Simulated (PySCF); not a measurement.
# NMR shielding calculation, with input and output: C₉H₁₄ClN

- system: C₉H₁₄ClN
- method: GIAO PBE/pcSseg-1 NMR shielding, non-relativistic, gas phase (PySCF 2.14.0)

The geometry comes from this level: PBE0-D3(BJ)/def2-SVP. Figures and captions count atoms from 1; the log counts them from 0 in places.

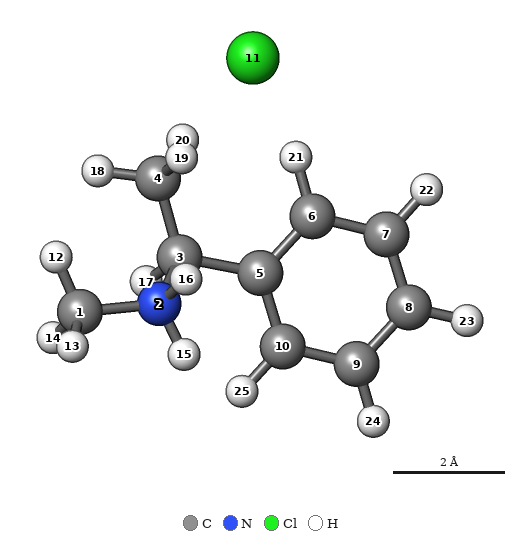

Figure 1. The structure as given in the input (ball-and-stick view, seen at a tilt; atoms are numbered from 1 in the order of the input). Bond lengths as drawn: C–C 1.39 to 1.51 Å, C–H 1.09 to 1.13 Å, C–N 1.47 to 1.54 Å and H–N 1.03 Å.

Input file:
```
{"job": {"kind": "nmr", "xc": "PBE", "basis": "pcSseg-1", "pop": false}, "charge": 0, "multiplicity": 1}
C     -0.603069     1.836161    -3.373877
N     -0.898873     1.296525    -2.035897
C      0.216690     0.466903    -1.365588
C      1.382398     1.363443    -1.064229
C     -0.452483    -0.217470    -0.194488
C      0.031586    -0.078451     1.109000
C     -0.640270    -0.722066     2.151918
C     -1.780173    -1.483819     1.914662
C     -2.250284    -1.644421     0.608883
C     -1.578524    -1.023387    -0.438139
Cl     3.176034     0.515338     1.405287
H      0.270568     2.494037    -3.306151
H     -1.468657     2.396974    -3.748653
H     -0.376696     1.001058    -4.048605
H     -1.747388     0.717605    -2.049493
H     -1.101662     2.056925    -1.375655
H      0.480598    -0.283267    -2.131544
H      1.905173     1.687942    -1.975709
H      1.066328     2.246430    -0.483590
H      2.132416     0.862155    -0.377274
H      0.997322     0.432378     1.321549
H     -0.238738    -0.628630     3.164091
H     -2.296090    -1.976501     2.742782
H     -3.122343    -2.270824     0.406874
H     -1.922842    -1.212319    -1.465293
```

The first line tells a small driver script what to run in PySCF; the rest is the geometry in Å.

Hardware: 8 threads of Intel Xeon @ 2.50GHz (Skylake/Cascade Lake), 189 GiB of memory available, shared host.

What the program printed:
```
coarse grid: 21144 points
cycle   1  E = -865.2218811759  dE =  1.066e+00  |g| = 7.702e-01  |ddm| = 4.644e+00
cycle   2  E = -856.1736430968  dE =  9.048e+00  |g| = 3.112e+00  |ddm| = 1.304e+01
cycle   3  E = -865.2092834816  dE = -9.036e+00  |g| = 8.011e-01  |ddm| = 1.296e+01
cycle   4  E = -865.3992725120  dE = -1.900e-01  |g| = 1.575e-01  |ddm| = 1.112e+00
cycle   5  E = -865.3960421149  dE =  3.230e-03  |g| = 2.262e-01  |ddm| = 9.205e-01
cycle   6  E = -865.4102557066  dE = -1.421e-02  |g| = 6.493e-02  |ddm| = 3.957e-01
cycle   7  E = -865.4113700534  dE = -1.114e-03  |g| = 1.802e-02  |ddm| = 9.334e-02
cycle   8  E = -865.4114417509  dE = -7.170e-05  |g| = 6.591e-03  |ddm| = 2.808e-02
cycle   9  E = -865.4114500344  dE = -8.284e-06  |g| = 3.387e-03  |ddm| = 1.370e-02
cycle  10  E = -865.4114527947  dE = -2.760e-06  |g| = 1.309e-03  |ddm| = 4.064e-03
final grid: 198824 points
cycle  11  E = -865.4969822118  dE = -8.308e-05  |g| = 1.626e-02  |ddm| = 9.177e-02
cycle  12  E = -865.4969110144  dE =  7.120e-05  |g| = 2.303e-02  |ddm| = 4.335e-02
cycle  13  E = -865.4970477557  dE = -1.367e-04  |g| = 2.975e-03  |ddm| = 2.760e-02
cycle  14  E = -865.4970498544  dE = -2.099e-06  |g| = 9.615e-04  |ddm| = 6.087e-03
cycle  15  E = -865.4970500753  dE = -2.210e-07  |g| = 3.664e-04  |ddm| = 1.378e-03
cycle  16  E = -865.4970501140  dE = -3.868e-08  |g| = 7.178e-05  |ddm| = 6.009e-04
cycle  17  E = -865.4970501151  dE = -1.114e-09  |g| = 2.638e-05  |ddm| = 9.252e-05
cycle  18  E = -865.4970501153  dE = -1.703e-10  |g| = 5.761e-06  |ddm| = 4.189e-05
```

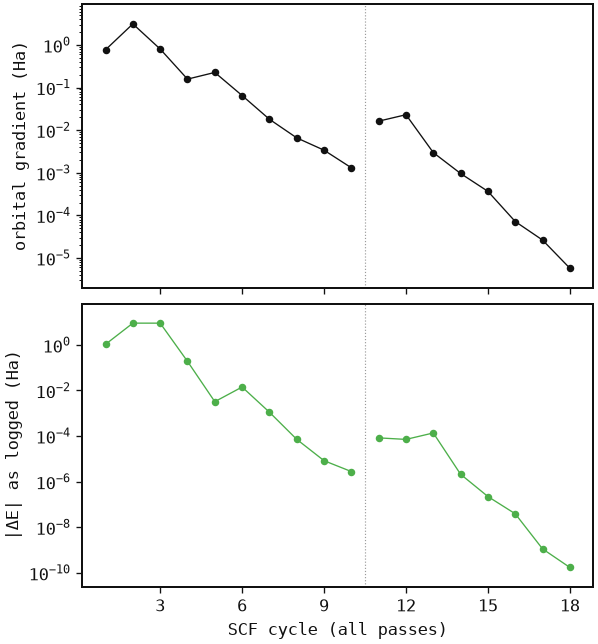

Figure 2. Convergence of the self-consistent field: orbital gradient and size of the energy change against the SCF cycle. The dotted line marks the change from a coarse to the final integration grid. The first 10 cycles use a coarse grid, the final grid takes over at cycle 11, and the field converges after 18 cycles in all.

```
converged SCF energy = -865.4970501153

GIAO shielding tensors (ppm)
atom      isotropic    diamagn.    paramagn.     s11        s22        s33       span
  0 C      150.603     241.238     -90.634    128.646    140.993    182.172     53.526
  1 N      159.366     327.000    -167.634    133.322    151.062    193.715     60.392
  2 C      106.798     257.077    -150.278     81.705    106.082    132.607     50.902
  3 C      161.095     249.957     -88.862    139.529    163.169    180.587     41.058
  4 C       45.072     264.171    -219.099    -42.534     24.167    153.583    196.117
  5 C       37.811     250.146    -212.335    -57.836     -5.814    177.083    234.919
  6 C       42.141     252.796    -210.655    -65.091     19.726    171.787    236.878
  7 C       45.132     254.548    -209.416    -61.715     29.259    167.853    229.568
  8 C       50.097     253.254    -203.157    -56.280     39.147    167.423    223.703
  9 C       56.383     256.765    -200.382    -43.318     57.140    155.327    198.645
 10 Cl     860.473    1150.121    -289.648    666.659    893.182   1021.577    354.918
 11 H       27.829      26.486       1.343     22.015     28.484     32.989     10.973
 12 H       28.724      23.330       5.393     24.280     25.933     35.958     11.678
 13 H       28.782      26.549       2.233     24.691     26.536     35.119     10.429
 14 H       26.640      36.153      -9.514     17.737     26.823     35.359     17.622
 15 H       28.569      35.073      -6.504     24.394     28.051     33.260      8.866
 16 H       27.141      36.046      -8.905     25.491     26.641     29.290      3.799
 17 H       29.775      31.014      -1.239     24.700     30.191     34.433      9.733
 18 H       30.638      32.986      -2.348     26.878     29.404     35.632      8.753
 19 H       20.263      25.065      -4.802      8.282     11.730     40.776     32.495
 20 H       17.466      28.814     -11.347      6.820     17.180     28.399     21.579
 21 H       23.432      30.782      -7.349     19.894     22.981     27.421      7.527
 22 H       23.706      29.208      -5.503     20.556     24.301     26.260      5.703
 23 H       23.950      29.657      -5.707     20.473     24.210     27.166      6.693
 24 H       24.672      34.723     -10.051     21.225     22.625     30.166      8.941
```

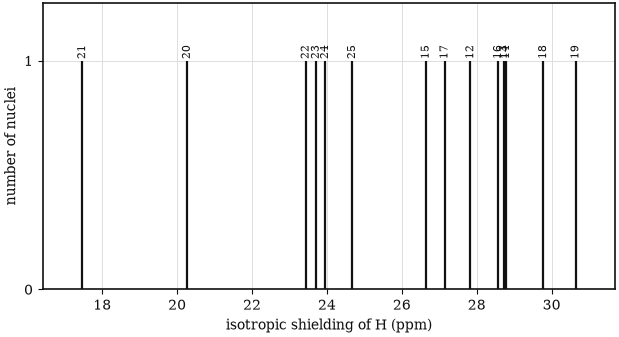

Figure 3. Isotropic shieldings of the hydrogen nuclei in this fixed geometry, labelled by atom number; shielding grows to the right, so chemical shift grows to the left. The least shielded is H21 (17.5 ppm), the most shielded H19 (30.6 ppm).

Summary:

```json
{"quantity": "outcome", "value": "converged"}
{"quantity": "total energy", "value": "−865.497050 hartree"}
{"quantity": "HOMO", "value": "−3.41 eV"}
{"quantity": "LUMO", "value": "−1.90 eV"}
{"quantity": "dipole moment", "value": "16.84 D"}
{"quantity": "isotropic shielding, C", "value": "37.8 to 161.1 ppm"}
{"quantity": "isotropic shielding, N", "value": "159.4 ppm"}
{"quantity": "isotropic shielding, Cl", "value": "860.5 ppm"}
{"quantity": "isotropic shielding, H", "value": "17.5 to 30.6 ppm"}
{"quantity": "wall time", "value": "2 min (CPU time 7.6 min)"}
{"quantity": "peak memory", "value": "3.3 GiB"}
```
